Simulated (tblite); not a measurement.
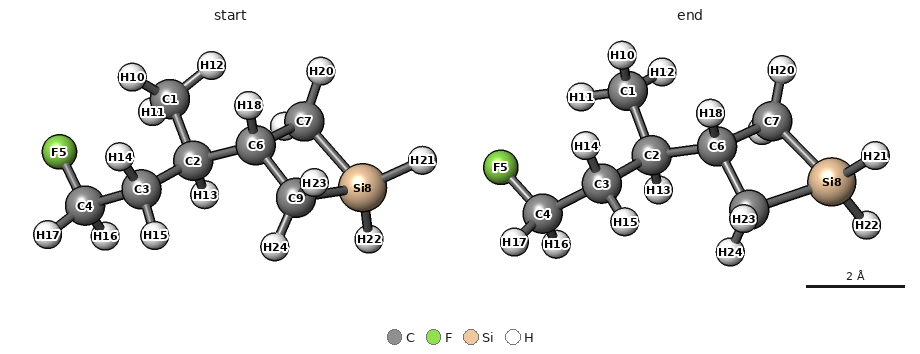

The structure of C7H15FSi before (left) and after (right) a relaxation, at one scale.

A ball-and-stick model, seen at a tilt.

These are results of GFN2-xTB geometry optimisation, gas phase in tblite, not measurements. 

> Summarise the run.

Over 125 geometry steps the energy falls by 0.999 eV. The atom that moves furthest after the best rigid fit is an H atom (1.00 Å). By element the largest moves are H 1.00 Å, F 0.63 Å, Si 0.40 Å, C 0.39 Å. Among the contacts that change: C–C 1.464 → 1.536 Å, C–C 1.486 → 1.547 Å, C–Si 1.864 → 1.910 Å, C–C 1.492 → 1.530 Å. Among the angles between lasting bonds that change: Si–C–H 108.8° → 118.6°, C–C–C 117.4° → 110.0°, C–C–H 118.4° → 111.4°. Among other motions, torsion angles change about C–C by about 40°, C–C by about 25°. The run took 3.7 s on 1 thread of Intel(R) Xeon(R) Processor @ 2.50GHz, with other jobs on the host.
